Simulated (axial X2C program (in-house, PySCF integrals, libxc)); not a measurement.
# GaCl⁺: relativistic diatomic calculation

System: GaCl⁺, single determinant with M_S = 1/2 and |Λ| = 1 (not the lowest found).
Method: PBE0, spin-free X2C-1e, Ga dyall-cv3z, Cl dyall-av3z (cores contracted) (axial X2C program (in-house, PySCF integrals, libxc)).

The input:
```
{"zs": [31, 17], "q": 1, "bas": ["dyall-cv3z", "dyall-av3z"], "levels": ["PBE0", "HF", "PBEsol"], "cc": true, "r0": 2.23, "thr": -1.0, "nmax": 90, "npts": 10, "nst": 2, "ntry": 6}
```

The line is the task of a batch: nuclear charges, charge, bases, the levels to run, a first guess of the distance and further settings. This report covers PBE0 without spin-orbit coupling. The log is that of the reference distance 2.104 Å, started from orbitals converged before.

Hardware: 1 thread of Intel Xeon (Granite Rapids), 16 GiB of memory available, shared host.

The run was one of a batch that the task file lists, launched with:
```bash
python <driver script> task.json out
```

Output:
```
spin-free X2C-1e  PBE0
basis functions 170  fitting functions 933  grid points 5079
iter        total energy     max residual
   1      -2404.807226010     5.86e-05
   2      -2404.807226025     4.23e-05
   3      -2404.807226034     1.90e-05
converged
one-electron -3597.58049877  Coulomb 1164.10854780  exact exchange -25.47876828  xc functional -78.40231959  nuclear repulsion 132.54581281
```

The points of the curve:

```csv
R (Å),E (hartree),"dipole (D; origin at the first atom, positive when the second is positive)",highest filled (eV),lowest empty (eV)
1.831,−2404.711359,5.77,−13.26,−15.81
1.915,−2404.751173,5.53,−13.45,−15.39
1.978,−2404.774168,5.32,−13.59,−15.08
2.041,−2404.792534,5.11,−13.74,−14.79
2.104,−2404.807226,4.89,−13.88,−14.50
2.178,−2404.820666,4.64,−14.04,−14.18
2.251,−2404.830974,4.38,−14.19,−13.88
2.346,−2404.840664,4.07,−14.36,−13.52
2.462,−2404.848505,3.71,−14.54,−13.12
```

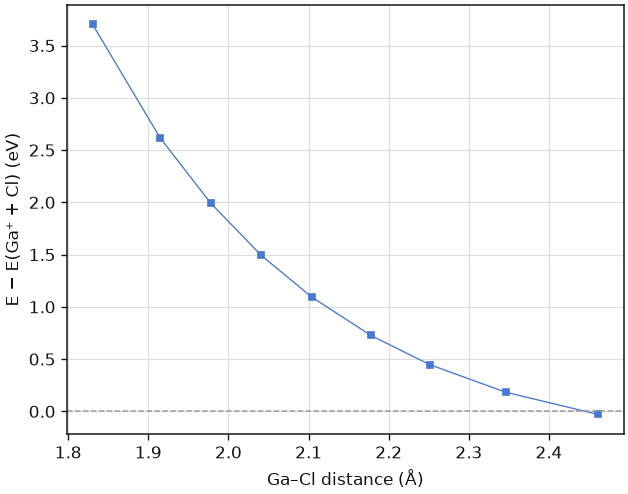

*Energy at 9 bond lengths, for one set of occupations held fixed; the line joins the points.*

The lowest point is at 2.46 Å, the end of the range, so no minimum is bracketed. The lowest point lies 0.03 eV below Ga⁺ + Cl.

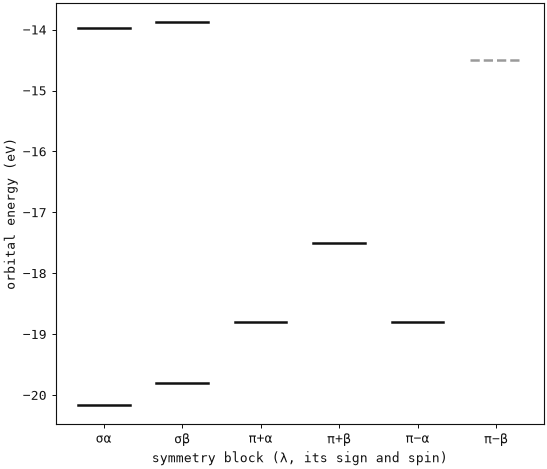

*Orbital energies near the frontier at 2.10 Å, filled (solid) and empty (dashed); a label such as π−α means λ = −1 and α spin.*

The highest filled orbital (σβ; 53 % Ga s, 19 % Cl p) lies at −13.88 eV, the lowest empty one (π−β; 90 % Cl p, 5 % Ga p) at −14.50 eV.

Results in brief:

- outcome: converged
- largest ⟨S²⟩ along the curve: 0.75
- wall time: 7.9 s
- peak memory: 0.56 GiB

Notes:

Limits: 9 of the 10 points asked for were kept; at some distances an empty level lies below a filled one, since the occupations are held fixed.
